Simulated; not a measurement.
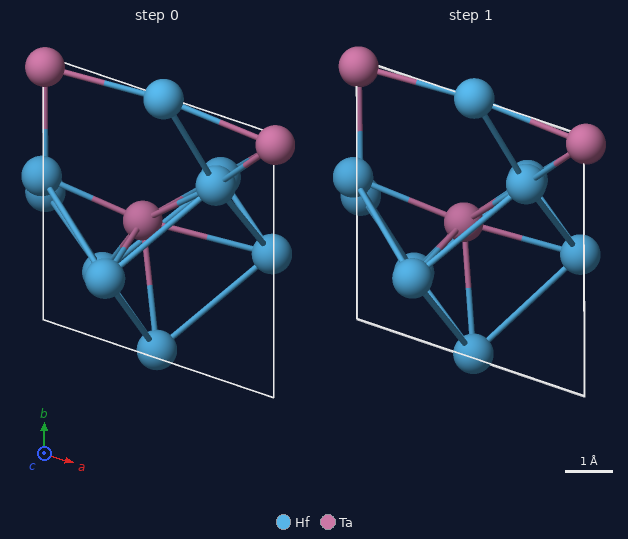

The structure of crystalline Hf$_{4}$Ta (a generated structure, set up in P1) (coarse preliminary run) before (left) and after (right) a relaxation, at one scale.

Style: ball-and-stick. Shown: the cell of the calculation, along the c axis.

All numbers below come from DFT PBE, scalar-relativistic, plane waves, PAW. Settings: plane-wave cutoff 420 eV; k-point mesh 4 × 4 × 4; occupations gaussian; smearing width 0.2 eV; no spin polarisation; cell and atoms relaxed; force threshold 0.025 eV/Å; at most 60 steps.

Describe what moved and what it gained.

Answer. The run was cut off at its time limit before the relaxation converged, so the last structure is only a point on the way. A Ta atom moves most relative to the cell: 0.19 Å roughly along [3 1 0]. By element the largest moves are Ta 0.19 Å, Hf 0.17 Å. The drawn cell changes as follows: a 5.279 → 5.211 Å (−1.3 %), b 5.731 → 5.650 Å (−1.4 %), c 9.351 → 9.216 Å (−1.4 %), α 90.0° → 89.6°, β 88.6° → 88.8°, γ 108.7° → 108.8°; the volume changes by −4.2 %. Some distances before and after: Hf–Ta 3.094 → 2.793 Å, Hf–Ta 2.900 → 2.625 Å, Hf–Hf 3.500 → 3.235 Å, Hf–Hf 3.358 → 3.106 Å. The space group stays P1 (No. 1). After 1 geometry step the energy has fallen by 1.089 eV per cell of the calculation. The largest force component goes from 2.9 to 0.51 eV/Å. Pressure: −0.71 GPa at the start and 1.09 GPa at the end. The run took 6.2 min on 1 thread of Intel(R) Xeon(R) Platinum 8259CL CPU @ 2.50GHz (Skylake/Cascade Lake), with other jobs on the host, peak memory 1.2 GiB.
